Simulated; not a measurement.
# Single-point calculation of CuO

- system: CuO (2 atoms in the cell)
- method: DFT PBE, scalar-relativistic, plane waves, PAW, spin-polarised

The structure was made by swapping elements on the sites of another compound; it need not be a known phase. It belongs to a series of runs on one base structure; here: zinc blende type (F-43m, No. 216).

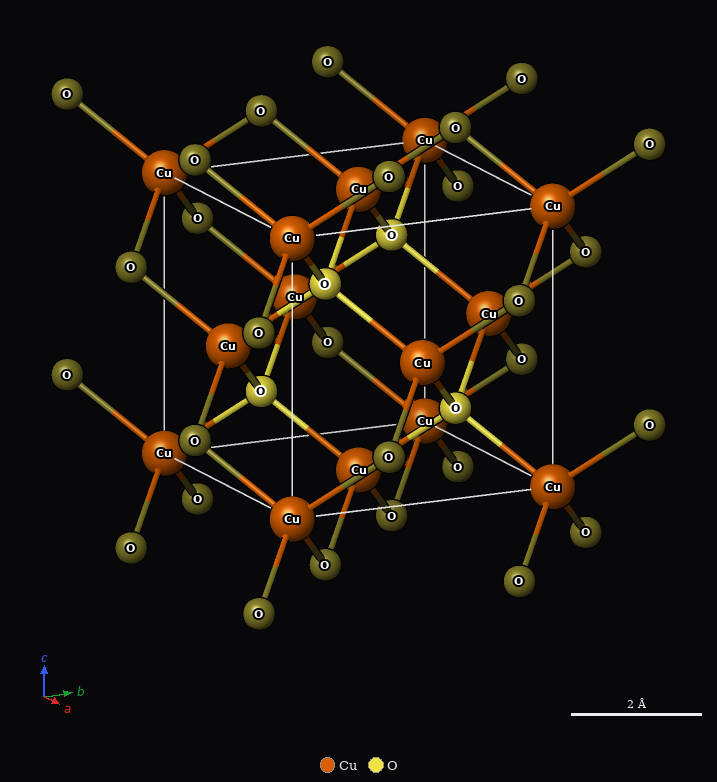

Figure 1. The structure as given in the input (ball-and-stick view of the cell 4 times as large as that of the calculation, set on its symmetry axes, seen slightly off an axis; neighbours outside the cell are drawn fainter). An atom can appear more than once, as a periodic image.

Key numbers:

```tsv
quantity	value
outcome	converged
space group (tolerance 0.01 Å)	F-43m (216)
electrons treated	25
free energy	−7190.9753 eV
Fermi energy	10.073 eV
gap on the k-point mesh	none (metallic)
net moment of the cell	0.00 μB
integrated absolute moment	0.00 μB
pressure	2.68 GPa
largest force (length of the vector)	under 0.001 eV/Å
hardware	1 thread of Arm Neoverse V1, 24 GiB of memory available, shared host
wall time	6.1 s
peak memory	0.28 GiB
```

Remarks:

Warnings of the run: some starting moments were not kept.

Input file:
```yaml
crystal:
  lattice:
    - [0.0, 2.2473768655, 2.2473768655]
    - [2.2473768655, 0.0, 2.2473768655]
    - [2.2473768655, 2.2473768655, 0.0]
  atoms:
    - { symbol: Cu, position: [0.0, 0.0, 0.0], spin: 1.0 }
    - { symbol: O, position: [0.75, 0.75, 0.75] }
basis:
  ecutwfc: 420
kpoints:
  mp_grid: { grid: [8, 8, 8] }
hamiltonian:
  xc: pbe
scf:
  occupations: { method: gaussian, width: 0.1 }
  lower_state_search: "off"
output:
  forces: true
  stress: true
  eigenvalues: true
  populations: true
magnetization:
  spin_polarized: true
```

Command:
```bash
dft run input.yaml --threads 1 --pin off --max-ram 2560MiB --backend cpu --events-out ev --progress --plain --runs-dir out
```

The program's output:
```
Engine: dft, aarch64-unknown-linux-gnu
Pseudopotentials: kind: paw
Pseudopotential: Cu, paw, valence charge 19, recommended cutoff 420 eV (normal), Cu.paw
Pseudopotential: O, paw, valence charge 6, recommended cutoff 420 eV (normal), O.paw
Functional definition: PBE
  parameter kappa = 0.804
  parameter beta = 0.06672455060314922
  exchange = pbe_x(kappa = kappa, mu = beta*pi^2/3)
  correlation = pbe_c(beta = beta)
Crystal: 2 atoms, lattice volume = 22.702 Å³
Basis set: ecut = 420 eV, 459 PW (Γ), exchange–correlation on 48×48×48 points (8 copies of the dense FFT grid, shifted against one another)
Bands: 17, of which v1, the nominal top of the filled ones, is band 13 counted from 1 (12 counted from 0)
Symmetry: 24 space group operations
Space group: F-43m (ITA 216), of the structure as read, at distance tolerance 2.8e-5 Å
Magnetic group: BNS 216.74 (UNI 1576), of the structure as read, at distance tolerance 2.8e-5 Å
k-points: 29 of 512 (time reversal used)
Non-local potential: Cu, projectors of the file, l = 0: 3, l = 1: 2, l = 2: 3, l = 3: 1
Non-local potential: O, projectors of the file, l = 0: 2, l = 1: 2, l = 2: 1
PAW form: soft (Blöchl's): semilocal exchange-correlation on the pseudo side does not see the compensation charge
PAW one-centre angular grid: Cu, 590 points (default); XC on 64 Gauss nodes
PAW one-centre angular grid: O, 110 points (default); XC on 64 Gauss nodes
Initial density: superposition of atomic densities (chi_scale 0.1, normalization cell, long waves kept (reshape's long-wave potential 0.00 eV rms))
Starting moments: Σ|m| = 1 μB on 1 of 2 sites
Initial wavefunctions: pseudopotential atomic-orbital guess
Functional: x = pbe(κ = 0.804, μ = 0.2195149727645171), c = pbe(β = 0.06672455060314922)
iter 1 solved again at ethr=4.03e-4 eV; its pass at ethr=3.10e-3 eV (dr2=1.01e-1 eV) is discarded
SCF iter   1: F=—  HF=-7190.699138 eV  |F-HF|=—  |Δ(HF+E_count)|=         —  Δρ=5.78e-2 (↑5.78e-2 ↓5.75e-2)  dr2=1.02e-1  dr2_m=6.12e-1  M=0.621 μB ∫|m|=0.622 μB  β_m=0.30  ethr=4.03e-4  ⟨swp⟩=1.0  Hψ=5714  notcnv=0
preconditioner: auto → none  [metal: Δε(μ)=0.049 eV  Ē_g=14.272 eV  σ=0.100 eV  W_gap=0.27  n_scr=8 (ndim 8)  ℏωp=32.1 eV  f_vac=0.018  D(μ)=2.16/eV (n_scr^D=26)  sad-step TF]
SCF iter   2: F=—  HF=-7190.813287 eV  |F-HF|=—  |Δ(HF+E_count)|=   1.14e-1  Δρ=4.73e-2 (↑4.73e-2 ↓3.46e-2)  dr2=8.12e-2  dr2_m=3.05e-1  M=0.618 μB ∫|m|=0.619 μB  β_m=0.30  ethr=4.03e-4  ⟨swp⟩=2.3  Hψ=1366  notcnv=0
SCF iter   3: F=—  HF=-7190.875772 eV  |F-HF|=—  |Δ(HF+E_count)|=   6.25e-2  Δρ=3.57e-2 (↑3.57e-2 ↓3.11e-2)  dr2=3.20e-2  dr2_m=2.08e-1  M=0.573 μB ∫|m|=0.576 μB  β_m=0.30  ethr=3.25e-4  ⟨swp⟩=1.6  Hψ=1358  notcnv=0
SCF iter   4: F=—  HF=-7190.946229 eV  |F-HF|=—  |Δ(HF+E_count)|=   7.05e-2  Δρ=2.62e-2 (↑2.62e-2 ↓1.92e-2)  dr2=7.39e-3  dr2_m=1.07e-1  M=0.561 μB ∫|m|=0.566 μB  β_m=0.30  ethr=1.28e-4  ⟨swp⟩=2.0  Hψ=1833  notcnv=0
SCF iter   5: F=—  HF=-7190.952867 eV  |F-HF|=—  |Δ(HF+E_count)|=   6.64e-3  Δρ=2.04e-2 (↑1.92e-2 ↓2.04e-2)  dr2=7.01e-4  dr2_m=8.15e-2  M=0.524 μB ∫|m|=0.530 μB  β_m=0.30  ethr=2.95e-5  ⟨swp⟩=1.5  Hψ=1266  notcnv=0
SCF iter   6: F=—  HF=-7190.957835 eV  |F-HF|=—  |Δ(HF+E_count)|=   4.97e-3  Δρ=1.62e-2 (↑1.59e-2 ↓1.62e-2)  dr2=8.26e-5  dr2_m=5.36e-2  M=0.499 μB ∫|m|=0.507 μB  β_m=0.30  ethr=2.80e-6  ⟨swp⟩=1.8  Hψ=1368  notcnv=0
SCF iter   7: F=—  HF=-7190.961115 eV  |F-HF|=—  |Δ(HF+E_count)|=   3.28e-3  Δρ=1.36e-2 (↑1.32e-2 ↓1.36e-2)  dr2=3.82e-5  dr2_m=3.74e-2  M=0.475 μB ∫|m|=0.484 μB  β_m=0.30  ethr=3.30e-7  ⟨swp⟩=2.2  Hψ=1578  notcnv=0
SCF iter   8: F=—  HF=-7190.963326 eV  |F-HF|=—  |Δ(HF+E_count)|=   2.21e-3  Δρ=1.14e-2 (↑1.14e-2 ↓1.12e-2)  dr2=9.20e-6  dr2_m=2.67e-2  M=0.453 μB ∫|m|=0.463 μB  β_m=0.30  ethr=1.53e-7  ⟨swp⟩=2.1  Hψ=1680  notcnv=0
SCF iter   9: F=—  HF=-7190.964911 eV  |F-HF|=—  |Δ(HF+E_count)|=   1.58e-3  Δρ=1.00e-2 (↑9.84e-3 ↓1.00e-2)  dr2=1.45e-5  dr2_m=2.06e-2  M=0.430 μB ∫|m|=0.441 μB  β_m=0.30  ethr=3.68e-8  ⟨swp⟩=2.0  Hψ=1698  notcnv=0
Mixer restart at iter 9: flushing history
spin-set hold released at iteration 9 (site moments contracting): the magnetisation degrees of freedom join the quasi-Newton model from the next iteration; the mixer history was flushed
SCF iter  10: F=—  HF=-7190.966129 eV  |F-HF|=—  |Δ(HF+E_count)|=   1.22e-3  Δρ=8.82e-3 (↑8.75e-3 ↓8.82e-3)  dr2=3.61e-6  dr2_m=1.61e-2  M=0.409 μB ∫|m|=0.421 μB  β_m=0.29  ethr=3.68e-8  ⟨swp⟩=2.0  Hψ=1663  notcnv=0
SCF iter  11: F=—  HF=-7190.969533 eV  |F-HF|=—  |Δ(HF+E_count)|=   3.40e-3  Δρ=6.61e-3 (↑5.60e-3 ↓6.61e-3)  dr2=3.19e-4  dr2_m=7.70e-3  M=0.325 μB ∫|m|=0.338 μB  β_m=0.59  ethr=1.44e-8  ⟨swp⟩=3.0  Hψ=2013  notcnv=0
SCF iter  12: F=—  HF=-7190.975276 eV  |F-HF|=—  |Δ(HF+E_count)|=   5.74e-3  Δρ=5.31e-3 (↑5.31e-3 ↓4.80e-3)  dr2=1.20e-2  dr2_m=1.54e-3  M=0.198 μB ∫|m|=0.210 μB  β_m=0.54  ethr=1.44e-8  ⟨swp⟩=3.9  Hψ=2752  notcnv=0
SCF iter  13: F=—  HF=-7190.973729 eV  |F-HF|=—  |Δ(HF+E_count)|=   1.55e-3  Δρ=2.50e-3 (↑2.50e-3 ↓2.36e-3)  dr2=1.03e-4  dr2_m=1.19e-3  M=0.142 μB ∫|m|=0.153 μB  β_m=0.58  ethr=1.44e-8  ⟨swp⟩=3.3  Hψ=2769  notcnv=0  defer=7
SCF iter  14: F=—  HF=-7190.975218 eV  |F-HF|=—  |Δ(HF+E_count)|=   1.49e-3  Δρ=7.32e-4 (↑7.32e-4 ↓6.83e-4)  dr2=1.63e-4  dr2_m=6.57e-5  M=0.031 μB ∫|m|=0.034 μB  β_m=0.68  ethr=1.44e-8  ⟨swp⟩=3.0  Hψ=2284  notcnv=0  defer=7
SCF iter  15: F=—  HF=-7190.975273 eV  |F-HF|=—  |Δ(HF+E_count)|=   5.55e-5  Δρ=2.67e-4 (↑2.41e-4 ↓2.67e-4)  dr2=3.36e-5  dr2_m=3.06e-7  M=0.000 μB ∫|m|=0.001 μB  β_m=0.57  ethr=1.44e-8  ⟨swp⟩=2.6  Hψ=1891  notcnv=0  defer=7
SCF iter  16: F=—  HF=-7190.975328 eV  |F-HF|=—  |Δ(HF+E_count)|=   5.51e-5  Δρ=4.15e-5 (↑4.15e-5 ↓3.37e-5)  dr2=8.30e-7  dr2_m=9.29e-8  M=-0.000 μB ∫|m|=0.000 μB  β_m=0.61  ethr=1.44e-8  ⟨swp⟩=2.0  Hψ=1700  notcnv=0  defer=7
iter 17 did not close the SCF: its close was put off for a magnetic moment that had not settled (scf_convergence_deferred on its scf_iter line)
SCF iter  17: F=-7190.975328 eV  HF=-7190.975328 eV  |F-HF|=7.86e-10  |Δ(HF+E_count)|=   1.54e-7  Δρ=1.36e-5 (↑1.36e-5 ↓9.87e-6)  dr2=3.15e-8  dr2_m=2.11e-8  M=0.000 μB ∫|m|=0.000 μB  β_m=0.76  ethr=4.00e-10  ⟨swp⟩=3.0  Hψ=3667  notcnv=0
iter 18 did not close the SCF: its close was put off for a magnetic moment that had not settled (scf_convergence_deferred on its scf_iter line)
SCF iter  18: F=-7190.975328 eV  HF=-7190.975328 eV  |F-HF|=2.36e-9  |Δ(HF+E_count)|=   2.48e-8  Δρ=6.24e-6 (↑4.16e-6 ↓6.24e-6)  dr2=4.18e-9  dr2_m=4.65e-9  M=-0.000 μB ∫|m|=0.000 μB  β_m=0.88  ethr=1.26e-10  ⟨swp⟩=1.9  Hψ=3174  notcnv=0
SCF iter  19: F=-7190.975328 eV  HF=-7190.975328 eV  |F-HF|=1.55e-11  |Δ(HF+E_count)|=   3.91e-9  Δρ=4.23e-7 (↑4.23e-7 ↓2.68e-7)  dr2=1.25e-11  dr2_m=2.23e-11  M=-0.000 μB ∫|m|=0.000 μB  ethr=1.67e-11  ⟨swp⟩=1.6  Hψ=2716  notcnv=0
WARN: the starting moments were not kept: the SCF closed with an absolute magnetisation of 1.2e-5 μB, where they sum to 1 μB in size (1 site). That is at most 0.1 of that sum. Measured as dr2_m measures the in/out step, that magnetisation stands 2.0e-10 eV from none, at or under the dr2_threshold of 1.0e-7 eV: it is no larger than a step whose dr2_m would equal this threshold. The system may hold no moment; this SCF shows only that its start led to no more than that. To try another start: raise the starting moments (crystal.atoms[].spin, magnetization.per_species, magnetization.initial_magnetization, or on a non-collinear deck that types none of these the spinor_matrix: blocks that start its atoms; where the total moment is fixed, keep their sum and leave initial_magnetization as it is; typed ones take the place of any that the run laid by itself, positive ones on a crystal's lanthanoids without a Hubbard term where scf.initial_density.shell_occupations: [] is typed) or, if the notice of its spin-set hold's release reads "site moments contracting" or "site moments show no strong build", lengthen the hold (scf.mixing.spin_hold: { on: { confirm: 4 } }). Each may lead to a state that holds a moment. A second SCF, from the converged charge density, with the starting moments and any scf.initial_density.shell_occupations laid on it anew, would have followed, and was not run: the deck does not ask for one (magnetization.retry_lost_moments is false, the default). To let it run, set magnetization.retry_lost_moments: true and run the deck again, where that key's refused combinations let it; where memory then withholds it, that run's warning says so.
SCF 1 converged in 19 iterations: F = -7190.975328 eV  dr2 = 1.25e-11
  greatest PAW one-centre occupation: 1.000 electrons in one spin orbital (limit 2), on the Cu atom at site 0 (counted from 0), in its partial waves of l = 0
```

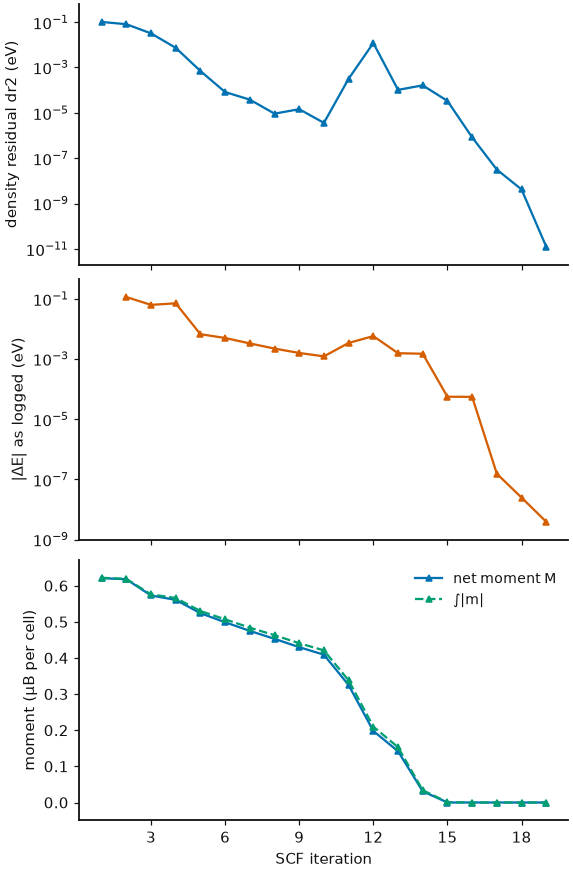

Figure 2. Convergence of the self-consistent field: density residual dr2, size of the energy change and magnetic moment against the SCF iteration. The residual falls unevenly and jumps up by a factor of two or more 2 times on the way down. The net moment goes from 0.6 to 0.0 μB per cell, and ∫|m| falls to zero.

```
SCF converged after 19 iterations
Magnetization: -0.0000 μB (12.5000 up, 12.5000 down)
Absolute magnetization: 0.0000 μB (∫|ρ↑−ρ↓|, with the PAW one-centre terms)
Spin contamination: 0.0000 ħ² per cell (⟨S²⟩ above its minimum at these occupations)
Per-site moments (μB) at R_I (Å): [(-7.633498237896623e-6, 0.8028427511776829), (-3.516001736504165e-6, 0.8028427511776829)]
Free energy (F): -7190.975328 eV
Harris-Foulkes:  -7190.975328 eV  (|F-HF|=1.55e-11)
Internal energy: -7190.964963 eV  (E = F + TS)
E sigma→0 (E₀):  -7190.970146 eV
Entropy (-TS):   -0.010365 eV (-5.183 meV/atom)
Fermi energy:    10.073233 eV
--- Per-component energies (eV) ---
  E_band       = -470.171618
  E_kinetic    = 469.923686
  E_local      = -5134.221947  (includes V_loc(G=0)·N_el)
  E_nonlocal   = 439.676039
  E_hartree    = 2222.949404
  E_xc         = -161.325378
  E_vxc        = -207.044781  (∫ρ·V_xc dr)
  E_paw        = -1819.457365  (= ΣΔE_a)
  E_vpaw       = -484.406181  (= ΣTr[D̂ρ^β])
  E_aug_tail   = 0.002931  (compensation charges beyond the density's cutoff)
  E_ewald      = -3208.512334
  E_smearing   = -0.010365  (= −TS)
  E_closure    = -0.000000  (closes the sum)
  Σ components = -7190.975328   (vs F -7190.975328, Δ=0.00e0)
--- Forces (eV/Å), atoms counted from 1 ---
  atom   1  Cu     0.00000000     0.00000000    -0.00000000
  atom   2  O     -0.00000000     0.00000000     0.00000000
  max |Σ_I F_I| component: 9.08e-17 eV/Å
--- Stress (GPa, compression-positive) ---
        2.677938       0.000000      -0.000000
        0.000000       2.677938       0.000000
       -0.000000       0.000000       2.677938
  P = ⅓ Tr σ = 2.6779 GPa (26.779 kbar)
--- Band table (eV; the first three rows and the last of 58) ---
  k-point 0 ↑: bands = ["-102.0776", "-59.4531", "-59.4531", "-59.4531", "-9.0157", "5.0267", "5.0267", "5.0267", "7.9993", "7.9993", "10.8931", "10.8931", "10.8931", "11.0221", "24.4885", "24.4885", "24.4885"]
  k-point 1 ↑: bands = ["-102.0776", "-59.4542", "-59.4533", "-59.4533", "-8.9203", "4.7818", "5.0750", "5.0750", "7.9841", "7.9841", "10.2233", "10.7916", "10.7916", "11.9907", "23.1562", "24.6155", "24.6155"]
  k-point 2 ↑: bands = ["-102.0774", "-59.4569", "-59.4537", "-59.4537", "-8.6829", "4.3219", "5.1831", "5.1831", "7.9841", "7.9841", "9.3813", "10.5233", "10.5233", "13.5204", "20.9301", "24.6225", "24.6225"]
  k-point 28 ↓: bands = ["-102.0771", "-59.4589", "-59.4579", "-59.4561", "-8.1198", "4.5228", "4.9451", "5.7474", "7.7519", "7.9288", "8.3585", "8.5845", "9.4648", "17.7077", "20.0395", "21.2113", "22.0178"]
--- Löwdin populations: 2 sites ---
  site symbol       q [e]    m [muB]
     0     Cu     17.9016    -0.0000
     1      O      6.9473    -0.0000
  spilling = 0.006043 (of n_electrons = 25.000000)
```

File populations.tsv:
```
# site	symbol	l	j	q_up	q_dn
# orbitals = lowdin
# n_electrons = 25.000000
# spilling = 0.006043
0	Cu	0_3S	-	0.998789	0.998789
0	Cu	0_4S	-	0.249173	0.249173
0	Cu	1_3P	-	2.999153	2.999153
0	Cu	2_3D	-	4.703706	4.703713
1	O	0_2S	-	0.925522	0.925522
1	O	1_2P	-	2.548119	2.548124
```

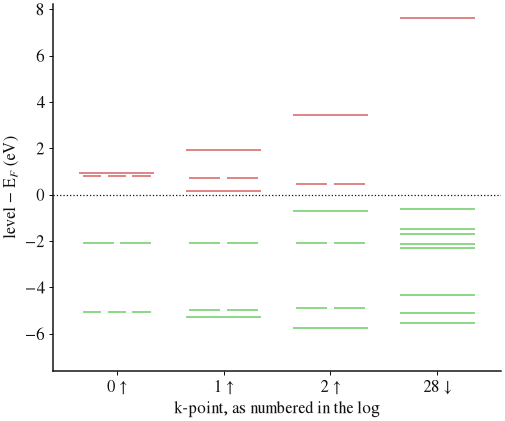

Figure 3. Kohn–Sham levels near the Fermi level (dotted) at the few k-points that the log prints; levels within 0.02 eV of each other stand side by side. The system is metallic on the full mesh.
